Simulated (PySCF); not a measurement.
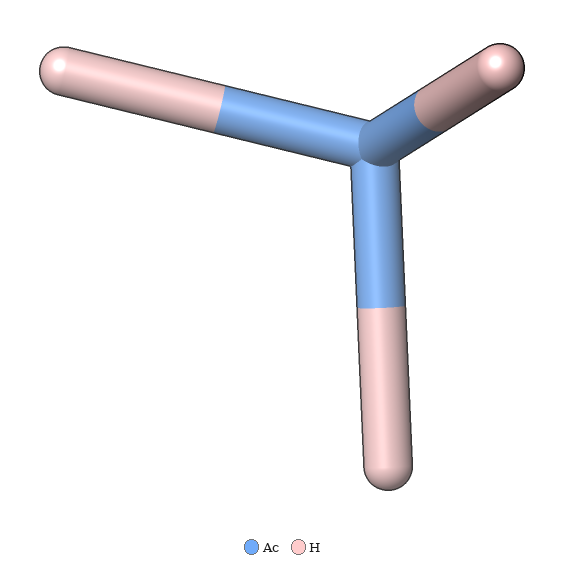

Charge 0, singlet. The geometry was computed by an optimisation with PBE0/RSC97/def2-TZVP with core potentials. Properties computed with RKS-based PBE0, Ac Stuttgart RSC 1997 with ECP60, H def2-TZVP; scalar-relativistic core potentials; density fitting (PySCF 2.14.0).

What is the HOMO energy (Kohn–Sham orbital)?

Answer. −6.50 eV.

Estimate the mean static polarisability.

Answer. 69.3 bohr³.

Give the ideal-gas entropy at 298 K (rigid rotor, harmonic) at this level.

Answer. 255.2 J/(mol K).

Give the HOMO–LUMO gap at this level.

Answer. 4.66 eV.

The search tried a few shapes and spins; others may lie lower.

Cost: the PySCF run behind this (4 atoms in its input) took 21 s (wall time) on 4 threads (processor not recorded).
